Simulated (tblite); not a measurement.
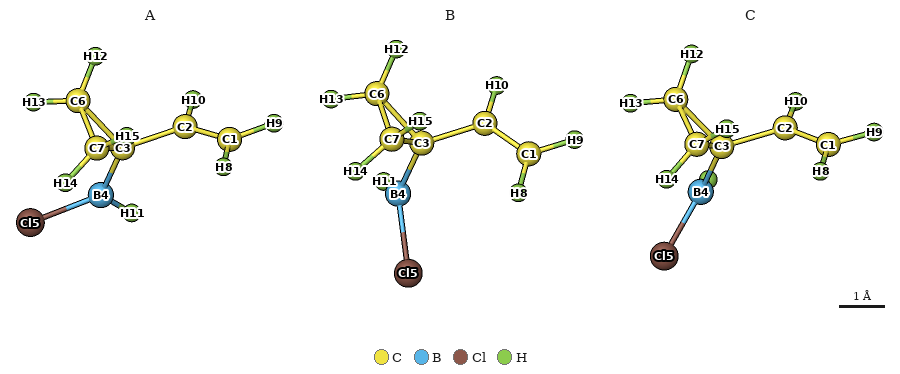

3 geometries from one relaxation of C5H8BCl, in shuffled order. A ball-and-stick model, seen at a tilt.

Theory: GFN2-xTB geometry optimisation, gas phase (tblite). 

Question: Put them in the order of the run, from the start to the converged end.

Answer: B, C, A. They are steps 0, 61, 136, at +68.1 kJ/mol, +13.5 kJ/mol relative to the last. The energy falls by 68.1 kJ/mol in 136 geometry steps. The atom that moves furthest after the best rigid fit is Cl5 (2.13 Å). By element the largest moves are Cl 2.13 Å, H 1.30 Å, C 0.33 Å, B 0.09 Å. Some distances before and after: B4–Cl5 1.860 → 1.700 Å, C3–B4 1.600 → 1.553 Å, C6–C7 1.519 → 1.480 Å, C1–C2 1.352 → 1.320 Å. Bond angles that change, for instance: H12–C6–H13 122.1° → 114.3°, H14–C7–H15 121.4° → 114.3°, C7–C6–H13 112.8° → 118.9°. Among other motions, torsion angles change about C3–B4 by about 90°, C2–C3 by about 25°.

Run time: the GFN2-xTB geometry optimisation behind this (15 atoms in its input) took 0.55 s of wall time on one thread of AMD EPYC 9R45, with a peak memory of 0.18 GiB. The host was shared with other jobs, which can slow a run.
